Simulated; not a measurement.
Single-point calculation, with input and output: Gd2SO2

The run: single-point calculation of Gd2SO2 (5 atoms in the cell). Method and program: DFT PBE, scalar-relativistic, plane waves, PAW, spin-polarised.

The structure was built on a prototype by a generator; it need not be a known phase. Figures and captions count atoms from 1; the log counts them from 0 in places.

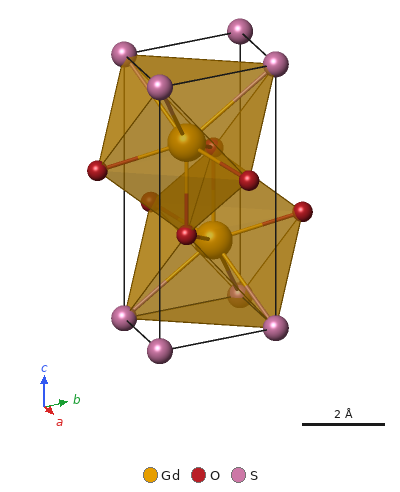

**Figure 1.** The input geometry (polyhedral view of the cell of the calculation, seen slightly off an axis; polyhedra are completed across the faces of the cell). An atom can appear more than once, as a periodic image.

### Key numbers

```csv
quantity,value
outcome,converged
space group (tolerance 0.01 Å),P-3m1 (164)
electrons treated,54
free energy,−20712.1212 eV
Fermi energy,11.837 eV
gap on the k-point mesh,2.11 eV
net moment of the cell,14.00 μB
integrated absolute moment,14.00 μB
pressure,−0.05 GPa
largest force (length of the vector),0.140 eV/Å
hardware,"8 threads of Intel Xeon @ 2.50GHz (Skylake/Cascade Lake), 32 GiB of memory available, shared host"
wall time,4.1 s (CPU time 23 s)
peak memory,0.63 GiB
```

### Notes

The electronic state found may not be the lowest one. Semilocal DFT without U tends to delocalise the f electrons of such compounds and to underestimate the gap.

### Input file
```yaml
crystal:
  lattice:
    - [3.88639148, 0.0, 0.0]
    - [-1.94319574, 3.36571375, 0.0]
    - [0.0, 0.0, 6.61946479]
  atoms:
    - { symbol: Gd, position: [0.3333333333, 0.6666666667, 0.28], spin: 7.0 }
    - { symbol: Gd, position: [0.6666666667, 0.3333333333, 0.72], spin: 7.0 }
    - { symbol: O, position: [0.3333333333, 0.6666666667, 0.63] }
    - { symbol: O, position: [0.6666666667, 0.3333333333, 0.37] }
    - { symbol: S, position: [0.0, 0.0, 0.0] }
basis:
  ecutwfc: 420
kpoints:
  mp_grid: { grid: [6, 6, 4] }
hamiltonian:
  xc: pbe
scf:
  occupations: { method: gaussian, width: 0.1 }
  lower_state_search: "off"
output:
  forces: true
  stress: true
  eigenvalues: true
  populations: true
  hubbard: { sites: [{ species: Gd, l: f }] }
magnetization:
  spin_polarized: true
```

Command:
```bash
dft run input.yaml --threads 8 --pin off --max-ram 14336MiB --backend cpu --events-out ev --progress --plain --runs-dir out
```

### Log
```
Gd: projections on atomic orbitals take those of the free atom [Kr 4d10] 4f7 5s2 5p6 5d1 6s2, of charge +0.00 (hamiltonian.pseudopotentials.projection_atoms); the dataset's partial waves leave at most 2.5e-4 of an orbital's norm unspanned inside its sphere
Engine: dft, x86_64-unknown-linux-gnu
Pseudopotentials: kind: paw
Pseudopotential: Gd, paw, valence charge 18, recommended cutoff 420 eV (normal), Gd.paw
Pseudopotential: O, paw, valence charge 6, recommended cutoff 420 eV (normal), O.paw
Pseudopotential: S, paw, valence charge 6, recommended cutoff 420 eV (normal), S.paw
Functional definition: PBE
  parameter kappa = 0.804
  parameter beta = 0.06672455060314922
  exchange = pbe_x(kappa = kappa, mu = beta*pi^2/3)
  correlation = pbe_c(beta = beta)
Crystal: 5 atoms, lattice volume = 86.586 Å³
Basis set: ecut = 420 eV, 1691 PW (Γ), exchange–correlation on 54×54×90 points (8 copies of the dense FFT grid, shifted against one another)
Bands: 41, of which v1, the nominal top of the filled ones, is band 27 counted from 1 (26 counted from 0)
Symmetry: 12 space group operations
Space group: P-3m1 (ITA 164), of the structure as read, at distance tolerance 4.4e-5 Å
Magnetic group: BNS 164.85 (UNI 1315), of the structure as read, at distance tolerance 4.4e-5 Å
k-points: 24 of 144
Non-local potential: Gd, projectors of the file, l = 0: 3, l = 1: 2, l = 2: 2, l = 3: 3
Non-local potential: O, projectors of the file, l = 0: 2, l = 1: 2, l = 2: 1
Non-local potential: S, projectors of the file, l = 0: 2, l = 1: 2, l = 2: 2
PAW form: soft (Blöchl's): semilocal exchange-correlation on the pseudo side does not see the compensation charge
PAW one-centre angular grid: Gd, 590 points (default); XC on 64 Gauss nodes
PAW one-centre angular grid: O, 110 points (default); XC on 64 Gauss nodes
PAW one-centre angular grid: S, 110 points (default); XC on 64 Gauss nodes
Initial density: superposition of atomic densities (chi_scale 0.1, normalization cell, long waves kept (reshape's long-wave potential 0.26 eV rms))
Starting moments: Σ|m| = 14 μB on 2 of 5 sites
Initial wavefunctions: pseudopotential atomic-orbital guess
Functional: x = pbe(κ = 0.804, μ = 0.2195149727645171), c = pbe(β = 0.06672455060314922)
SCF iter   1: F=—  HF=-20707.005351 eV  |F-HF|=—  |Δ(HF+E_count)|=         —  Δρ=2.23e-1 (↑2.23e-1 ↓2.08e-1)  dr2=1.19e1  dr2_m=3.49e1  M=13.994 μB ∫|m|=14.014 μB  β_m=1.00  ethr=3.10e-3  ⟨swp⟩=5.4  Hψ=7113  notcnv=0
preconditioner: auto → Resta (q_TF=auto, 2.522 Å⁻¹)  ε∞=7.5  [insulator: Δε(μ)=0.180 eV  Ē_g=11.046 eV  σ=0.100 eV  W_gap=0.55  n_scr=22 (ndim 8)  ℏωp=28.2 eV  f_vac=0.000  D(μ)=0.18/eV (n_scr^D=0)  ε∞_Penn≈7.5]
spin=Collinear: Resta preconditioning applied to the charge; magnetization (m = ρ↑ − ρ↓) channel mixes plain (no charge-response kernel on spin).
SCF iter   2: F=—  HF=-20701.214904 eV  |F-HF|=—  |Δ(HF+E_count)|=    5.79e0  Δρ=5.55e-2 (↑3.07e-2 ↓5.55e-2)  dr2=2.00e0  dr2_m=1.21e0  M=14.000 μB ∫|m|=14.020 μB  β_m=1.00  ethr=3.10e-3  ⟨swp⟩=3.0  Hψ=4481  notcnv=0  defer=202
SCF iter   3: F=—  HF=-20704.796033 eV  |F-HF|=—  |Δ(HF+E_count)|=    3.58e0  Δρ=1.39e-2 (↑1.39e-2 ↓1.32e-2)  dr2=9.82e-1  dr2_m=5.73e-3  M=14.000 μB ∫|m|=14.000 μB  β_m=1.00  ethr=3.10e-3  ⟨swp⟩=2.6  Hψ=3470  notcnv=0  defer=209
SCF iter   4: F=—  HF=-20708.614411 eV  |F-HF|=—  |Δ(HF+E_count)|=    3.82e0  Δρ=5.33e-3 (↑5.33e-3 ↓4.55e-3)  dr2=1.50e-1  dr2_m=1.33e-3  M=14.000 μB ∫|m|=14.000 μB  β_m=1.00  ethr=1.82e-3  ⟨swp⟩=2.6  Hψ=3876  notcnv=0  defer=212
SCF iter   5: F=—  HF=-20710.462287 eV  |F-HF|=—  |Δ(HF+E_count)|=    1.85e0  Δρ=4.26e-3 (↑4.26e-3 ↓3.60e-3)  dr2=4.47e-2  dr2_m=2.60e-3  M=14.000 μB ∫|m|=14.000 μB  β_m=1.00  ethr=2.77e-4  ⟨swp⟩=3.0  Hψ=4208  notcnv=0  defer=210
SCF iter   6: F=—  HF=-20711.279883 eV  |F-HF|=—  |Δ(HF+E_count)|=   8.18e-1  Δρ=1.88e-3 (↑1.88e-3 ↓1.22e-3)  dr2=6.70e-3  dr2_m=4.74e-4  M=14.000 μB ∫|m|=14.001 μB  β_m=1.00  ethr=8.28e-5  ⟨swp⟩=2.4  Hψ=3857  notcnv=0  defer=210
SCF iter   7: F=—  HF=-20711.705918 eV  |F-HF|=—  |Δ(HF+E_count)|=   4.26e-1  Δρ=1.28e-3 (↑1.11e-3 ↓1.28e-3)  dr2=3.26e-3  dr2_m=8.19e-5  M=14.000 μB ∫|m|=14.001 μB  β_m=0.30  ethr=1.24e-5  ⟨swp⟩=2.0  Hψ=3059  notcnv=0  defer=210
Mixer restart at iter 7: flushing history
spin-set hold released at iteration 7 (site moments contracting): the magnetisation degrees of freedom join the quasi-Newton model from the next iteration; the mixer history was flushed
SCF iter   8: F=—  HF=-20711.912796 eV  |F-HF|=—  |Δ(HF+E_count)|=   2.07e-1  Δρ=1.04e-3 (↑7.33e-4 ↓1.04e-3)  dr2=1.52e-3  dr2_m=1.69e-4  M=14.000 μB ∫|m|=14.001 μB  β_m=0.65  ethr=6.03e-6  ⟨swp⟩=2.2  Hψ=3298  notcnv=0  defer=210
SCF iter   9: F=—  HF=-20712.121044 eV  |F-HF|=—  |Δ(HF+E_count)|=   2.08e-1  Δρ=7.23e-4 (↑7.23e-4 ↓7.05e-4)  dr2=1.03e-3  dr2_m=1.25e-4  M=14.000 μB ∫|m|=14.003 μB  β_m=0.66  ethr=2.81e-6  ⟨swp⟩=2.2  Hψ=3465  notcnv=0  defer=210
SCF iter  10: F=—  HF=-20712.121053 eV  |F-HF|=—  |Δ(HF+E_count)|=   9.10e-6  Δρ=4.34e-4 (↑4.34e-4 ↓4.10e-4)  dr2=5.26e-4  dr2_m=2.81e-5  M=14.000 μB ∫|m|=14.004 μB  β_m=0.62  ethr=1.91e-6  ⟨swp⟩=2.0  Hψ=3135  notcnv=0  defer=210
SCF iter  11: F=—  HF=-20712.120996 eV  |F-HF|=—  |Δ(HF+E_count)|=   5.75e-5  Δρ=1.43e-4 (↑1.43e-4 ↓1.30e-4)  dr2=6.22e-5  dr2_m=6.73e-6  M=14.000 μB ∫|m|=14.004 μB  β_m=0.81  ethr=9.73e-7  ⟨swp⟩=2.1  Hψ=2703  notcnv=0  defer=210
SCF iter  12: F=—  HF=-20712.121236 eV  |F-HF|=—  |Δ(HF+E_count)|=   2.41e-4  Δρ=6.69e-5 (↑6.69e-5 ↓4.29e-5)  dr2=1.78e-5  dr2_m=4.02e-7  M=14.000 μB ∫|m|=14.004 μB  β_m=0.84  ethr=1.15e-7  ⟨swp⟩=2.0  Hψ=2931  notcnv=0  defer=210
SCF iter  13: F=—  HF=-20712.121243 eV  |F-HF|=—  |Δ(HF+E_count)|=   6.89e-6  Δρ=3.70e-5 (↑3.70e-5 ↓3.34e-5)  dr2=6.60e-6  dr2_m=1.86e-8  M=14.000 μB ∫|m|=14.004 μB  β_m=0.85  ethr=3.30e-8  ⟨swp⟩=2.0  Hψ=2825  notcnv=0  defer=210
SCF iter  14: F=—  HF=-20712.121246 eV  |F-HF|=—  |Δ(HF+E_count)|=   2.73e-6  Δρ=1.14e-5 (↑1.14e-5 ↓8.73e-6)  dr2=6.12e-7  dr2_m=9.84e-9  M=14.000 μB ∫|m|=14.004 μB  β_m=0.87  ethr=1.22e-8  ⟨swp⟩=2.3  Hψ=2773  notcnv=0  defer=210
SCF iter  15: F=-20712.121246 eV  HF=-20712.121246 eV  |F-HF|=5.64e-10  |Δ(HF+E_count)|=   3.00e-7  Δρ=3.64e-6 (↑3.46e-6 ↓3.64e-6)  dr2=4.77e-8  dr2_m=2.22e-9  M=14.000 μB ∫|m|=14.004 μB  ethr=1.85e-10  ⟨swp⟩=11.4  Hψ=10506  notcnv=0
SCF 1 converged in 15 iterations: F = -20712.121246 eV  dr2 = 4.77e-8
  greatest PAW one-centre occupation: 0.999 electrons in one spin orbital (limit 2), on the Gd atom at site 1 (counted from 0), in its partial waves of l = 0
```

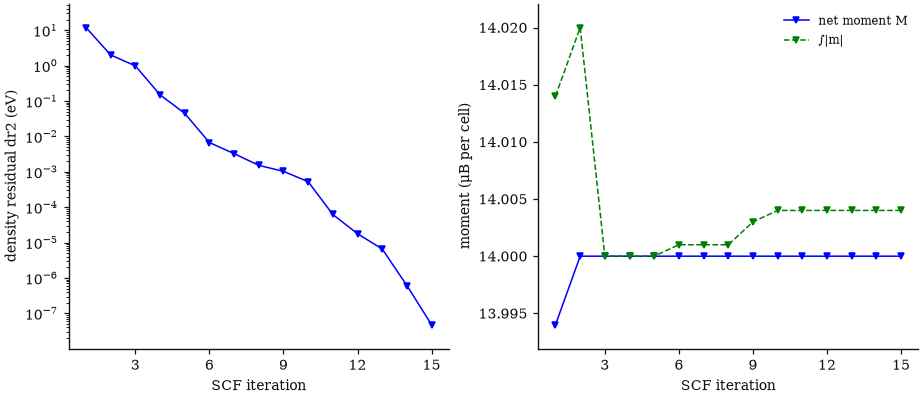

**Figure 2.** Convergence of the self-consistent field: density residual dr2 and magnetic moment against the SCF iteration. The residual falls at every step. The net moment stays at 14.0 μB per cell.

```
SCF converged after 15 iterations
Magnetization: 14.0000 μB (34.0000 up, 20.0000 down)
Absolute magnetization: 14.0044 μB (∫|ρ↑−ρ↓|, with the PAW one-centre terms)
Spin contamination: 0.0143 ħ² per cell (⟨S²⟩ above its minimum at these occupations)
Per-site moments (μB) at R_I (Å): [(6.798509915419104, 0.9556852290562501), (6.798509915419107, 0.95568522905625), (0.0074754227610714435, 0.9556852290562501), (0.00747542276107031, 0.95568522905625), (0.005960961987049074, 1.2005066102959043)]
Free energy (F): -20712.121246 eV
Harris-Foulkes:  -20712.121246 eV  (|F-HF|=5.64e-10)
Internal energy: -20712.121246 eV  (E = F + TS)
E sigma→0 (E₀):  -20712.121246 eV
Fermi energy:    11.837099 eV
--- Per-component energies (eV) ---
  E_band       = 15.413272
  E_kinetic    = 1266.847456
  E_local      = -5079.980783  (includes V_loc(G=0)·N_el)
  E_nonlocal   = 701.229510
  E_hartree    = 2099.037149
  E_xc         = -715.842386
  E_vxc        = -787.610028  (∫ρ·V_xc dr)
  E_paw        = -13814.698751  (= ΣΔE_a)
  E_vpaw       = -283.147166  (= ΣTr[D̂ρ^β])
  E_aug_tail   = 0.004885  (compensation charges beyond the density's cutoff)
  E_ewald      = -5168.718327
  E_smearing   = -0.000000  (= −TS)
  E_closure    = -0.000000  (closes the sum)
  Σ components = -20712.121246   (vs F -20712.121246, Δ=0.00e0)
--- Forces (eV/Å), atoms counted from 1 ---
  atom   1  Gd     0.00000000    -0.00000000     0.14018953
  atom   2  Gd     0.00000000     0.00000000    -0.14018953
  atom   3  O     -0.00000000    -0.00000000     0.01171603
  atom   4  O     -0.00000000     0.00000000    -0.01171603
  atom   5  S     -0.00000000    -0.00000000     0.00000000
  max |Σ_I F_I| component: 9.25e-18 eV/Å
--- Stress (GPa, compression-positive) ---
       -0.601392       0.000000       0.000000
       -0.000000      -0.601392       0.000000
        0.000000       0.000000       1.046780
  P = ⅓ Tr σ = -0.0520 GPa (-0.520 kbar)
--- Band table (eV; the first three rows and the last of 48) ---
  k-point 0 ↑: bands = ["-32.4490", "-32.4128", "-10.5243", "-9.8074", "-9.8074", "-9.7310", "-9.7310", "-9.7289", "-5.7732", "-5.6534", "-0.2775", "7.2536", "7.2909", "7.2909", "7.4146", "7.4950", "7.4950", "7.9448", "8.0106", "8.0106", "8.0781", "8.0960", "8.0960", "8.1301", "8.1336", "8.2731", "8.2731", "8.3014", "8.4372", "8.4372", "8.7027", "10.5596", "10.6766", "10.6766", "14.0396", "14.8235", "14.8235", "15.3797", "16.6041", "16.6041", "16.8110"]
  k-point 1 ↑: bands = ["-32.4477", "-32.4142", "-10.4893", "-9.8053", "-9.8053", "-9.7814", "-9.7330", "-9.7330", "-5.7736", "-5.6102", "-0.3322", "7.2360", "7.2454", "7.2454", "7.5236", "7.5236", "7.5394", "7.9141", "8.0186", "8.0186", "8.0746", "8.1035", "8.1035", "8.1303", "8.1334", "8.1908", "8.1908", "8.2115", "8.5114", "8.5114", "8.9547", "10.1920", "10.7271", "10.7271", "14.2570", "15.0200", "15.0200", "15.6396", "16.2272", "16.2272", "16.8991"]
  k-point 2 ↑: bands = ["-32.4462", "-32.4157", "-10.4489", "-9.8391", "-9.8032", "-9.8032", "-9.7352", "-9.7352", "-5.7733", "-5.5677", "-0.3869", "7.2080", "7.2080", "7.2205", "7.5446", "7.5446", "7.7536", "7.7905", "8.0312", "8.0312", "8.0709", "8.1212", "8.1212", "8.1233", "8.1233", "8.1305", "8.1332", "8.1549", "8.5539", "8.5539", "9.5031", "9.5213", "10.7828", "10.7828", "14.5177", "15.3106", "15.3106", "15.7212", "15.8276", "15.8276", "17.2275"]
  k-point 23 ↓: bands = ["-29.3613", "-29.3613", "-9.0028", "-9.0028", "-7.9554", "-7.8505", "-7.6245", "-7.6245", "-4.3483", "-4.3483", "0.0795", "7.3054", "7.3054", "7.8762", "8.5388", "8.5388", "8.9502", "9.5148", "9.6738", "9.6738", "13.1572", "13.2310", "13.2310", "13.2604", "13.3172", "13.3172", "13.3534", "13.3534", "13.3683", "13.4179", "13.5187", "13.5187", "13.5987", "13.5987", "15.0193", "15.5929", "17.0298", "17.0298", "18.1646", "18.2654", "18.2654"]
--- Löwdin populations: 5 sites ---
  site symbol       q [e]    m [muB]
     0     Gd     17.1382     6.9706
     1     Gd     17.1382     6.9706
     2      O      6.6007     0.0203
     3      O      6.6007     0.0203
     4      S      6.4227     0.0140
  spilling = 0.001841 (of n_electrons = 54.000000)
--- Occupation matrices: 2 shells (Löwdin-built; ε = 2.00e-2, provisional) ---
  Gd0 f_4F: site group C3v (3m)
  Gd0 f_4F up     Tr n = 6.9937  λ = 0.997 0.999 0.999 0.999 0.999 0.999 1.000  [7× z3 0.14 E(0.57)]
  Gd0 f_4F dn     Tr n = 0.1313  λ = 0.013 0.015 0.015 0.015 0.019 0.019 0.036  [7× z3 0.14 E(0.57)]
  Gd1 f_4F: site group C3v (3m)
  Gd1 f_4F up     Tr n = 6.9937  λ = 0.997 0.999 0.999 0.999 0.999 0.999 1.000  [7× z3 0.14 E(0.57)]
  Gd1 f_4F dn     Tr n = 0.1313  λ = 0.013 0.015 0.015 0.015 0.019 0.019 0.036  [7× z3 0.14 E(0.57)]
  Tr n, λ and their labels are of the run-group-symmetrised matrices; stabiliser: 12 of 24 elements of G0×{1,Θ} (closed), max defect 1.4e-15 at τ = 4.2e-3
```

### File populations.tsv
```
# site	symbol	l	j	q_up	q_dn
# orbitals = lowdin
# n_electrons = 54.000000
# spilling = 0.001841
# projection_atom_Gd: [Kr 4d10] 4f7 5s2 5p6 5d1 6s2
0	Gd	0_5S	-	0.984260	0.985998
0	Gd	0_6S	-	0.191418	0.179191
0	Gd	1_5P	-	2.988924	2.984500
0	Gd	2_5D	-	0.896171	0.802828
0	Gd	3_4F	-	6.993655	0.131270
1	Gd	0_5S	-	0.984260	0.985998
1	Gd	0_6S	-	0.191418	0.179191
1	Gd	1_5P	-	2.988924	2.984500
1	Gd	2_5D	-	0.896171	0.802828
1	Gd	3_4F	-	6.993655	0.131270
2	O	0_2S	-	0.847998	0.848006
2	O	1_2P	-	2.462519	2.442225
3	O	0_2S	-	0.847998	0.848006
3	O	1_2P	-	2.462519	2.442225
4	S	0_3S	-	0.821214	0.821643
4	S	1_3P	-	2.397120	2.382691
```

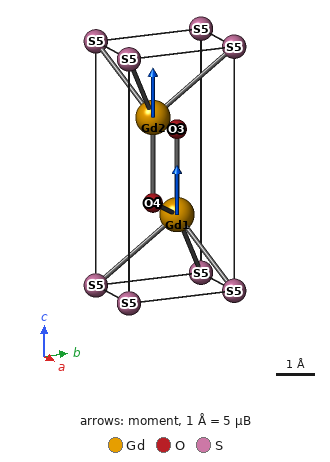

**Figure 3.** Magnetic moments of the sites as blue arrows (ball-and-stick view of the cell of the calculation, seen slightly off an axis; atoms are numbered from 1 in the order of the input); small moments hardly show. The run is collinear, so the axis drawn is arbitrary. Site moments: Gd1, Gd2 (6.80 μB). They are counted near the atoms and needn't add up to the moment of the cell.

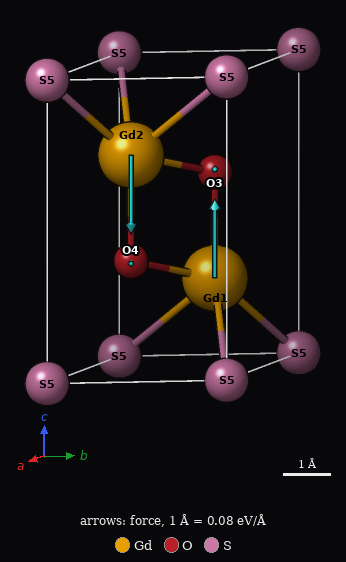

**Figure 4.** Forces on the atoms as teal arrows (ball-and-stick view of the cell of the calculation, seen slightly off an axis; atoms are numbered from 1 in the order of the input). The largest act on Gd1, Gd2 (0.14 eV/Å). The geometry is not a stationary point of this energy.
